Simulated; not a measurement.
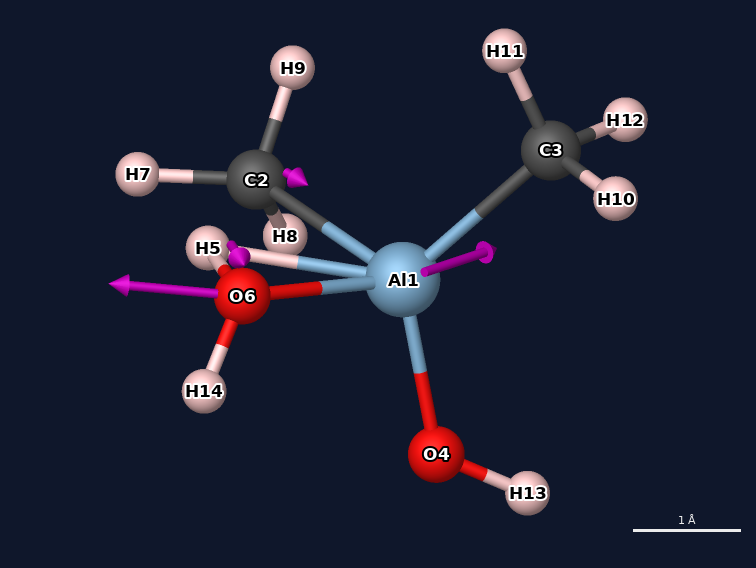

Arrows show the forces on the atoms, 0.8 Å of arrow for 1 eV/Å; forces under a tenth of the largest aren't drawn. Level of theory: PBE0-D4/def2-SVP.

Along which bond is the force strongest?

Al1–O6, now 1.814 Å: the forces push its atoms apart, so a first step downhill lengthens it.

List the force components in the frame of the picture (x right, y up, z towards the viewer), in eV/Å.

```tsv
atom	Fx	Fy	Fz
Al1	0.85	0.28	−0.98
C2	0.26	−0.15	0.21
C3	0.00	0.01	−0.01
O4	−0.01	−0.01	−0.01
H5	0.15	−0.25	0.54
O6	−1.28	0.12	0.24
H7	0.02	0.00	0.00
H8	0.00	0.02	0.02
H9	−0.01	−0.01	−0.01
H10	0.00	0.00	0.00
H11	0.00	0.00	0.00
H12	0.00	0.00	0.00
H13	0.00	0.00	0.00
H14	0.00	0.00	0.00
```

The PBE0-D4/def2-SVP run behind this (14 atoms in its input) took 3.7 min of wall time on 8 threads of Intel Xeon at 2.5 GHz. The host was shared, so the time is rough. The program was a development build.
